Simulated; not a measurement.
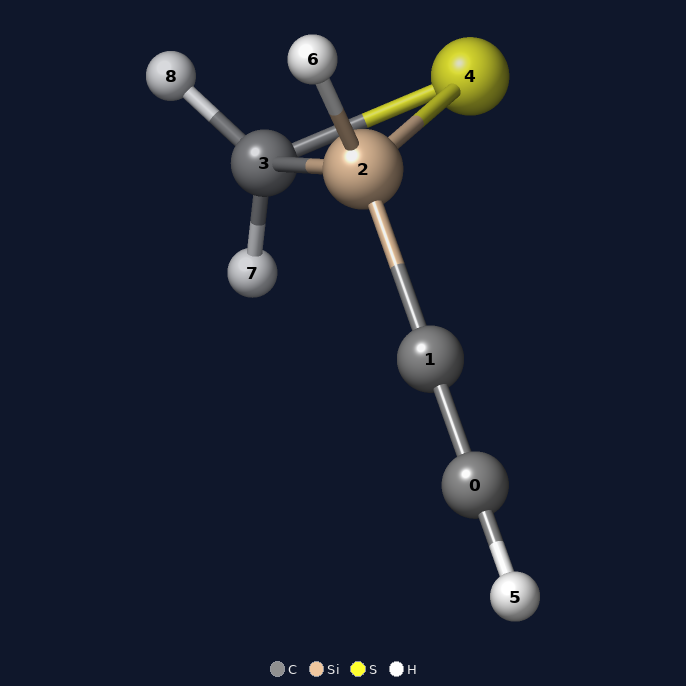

The picture shows the input geometry. Atoms are numbered from 0, in the order of the input.

Input:

```yaml
crystal:
  periodic: [false, false, false]
  atoms:
    - {symbol: C, position_ang: [-0.909317, -2.051166, 1.341560]}
    - {symbol: C, position_ang: [-0.706339, -0.986610, 0.812101]}
    - {symbol: Si, position_ang: [-0.432448, 0.614370, 0.019737]}
    - {symbol: C, position_ang: [1.013344, 0.829442, -1.089783]}
    - {symbol: S, position_ang: [1.248661, 1.731789, 0.526577]}
    - {symbol: H, position_ang: [-1.082919, -2.992752, 1.810796]}
    - {symbol: H, position_ang: [-1.701738, 1.307028, -0.267259]}
    - {symbol: H, position_ang: [1.710492, 0.008147, -1.224278]}
    - {symbol: H, position_ang: [0.948863, 1.493451, -1.946452]}
basis:
  gaussian: {orbitals: def2-SVP}
magnetization: {spin_polarized: true, initial_magnetization: 0}
hamiltonian: {xc: {name: PBE}, dispersion: d3bjatm}
md: {timestep: 0.5 fs, n_steps: 30, ensemble: nvt_nose_hoover, temperature: 500, initial_velocities: maxwell_boltzmann, seed: 374}
```

It was started with:

```sh
dft run in.yaml --threads 2 --pin off --events-out ev --progress --plain --max-ram 4352MiB
```

Output (its end):

```
mean field -21865.85173643 eV, -803.5552301071 hartree, gradient 1.4e-5 eV, S^2 0.000000; 1 other end points of the search recorded, 0 dependent functions left out
the calculation of the forces begins
reference -21865.85177025 eV, -803.5552313502 hartree; 26, 26 occupied and 72, 72 virtual orbitals, 1107 factors
md step    30: t =    15.00 fs  T =   216.5 K  F+E_penalty+E_count = -21866.08287586 eV  E_kin = 0.195877 eV  conserved = -21865.88817464 eV  (34 SCF iters)
Total energy: -21866.08290969 eV, -803.5637255678 hartree
Atom 0 at    -0.910459    -1.979344     1.361577 Å, force    -0.178240    -2.872518     1.678558 eV/Å
Atom 1 at    -0.631402    -0.966366     0.778375 Å, force     0.244160     1.656632    -0.865050 eV/Å
Atom 2 at    -0.439224     0.622639    -0.002043 Å, force     0.092366    -0.172518    -0.594784 eV/Å
Atom 3 at     0.975371     0.793618    -1.178731 Å, force     0.031428     0.324040     0.092834 eV/Å
Atom 4 at     1.245941     1.711322     0.594784 Å, force     0.210530    -0.137425    -1.128853 eV/Å
Atom 5 at    -0.960706    -2.912345     1.921702 Å, force    -0.245834     0.190388    -0.170499 eV/Å
Atom 6 at    -1.777447     1.055752    -0.431114 Å, force    -0.354385     0.605894     0.017328 eV/Å
Atom 7 at     1.627121    -0.088888    -1.425489 Å, force    -0.112426     0.649904     0.423112 eV/Å
Atom 8 at     0.834195     1.511761    -2.031587 Å, force     0.312401    -0.244396     0.547354 eV/Å
Dipole moment:    -0.184623    -0.248970    -0.117980 e Å
```

The calculation finished and met its thresholds.

Run time: the run behind this (9 atoms in its input) needed 4.1 min (wall time) on 2 threads of AMD EPYC 7571. The host was shared with other jobs. The program was a development build.
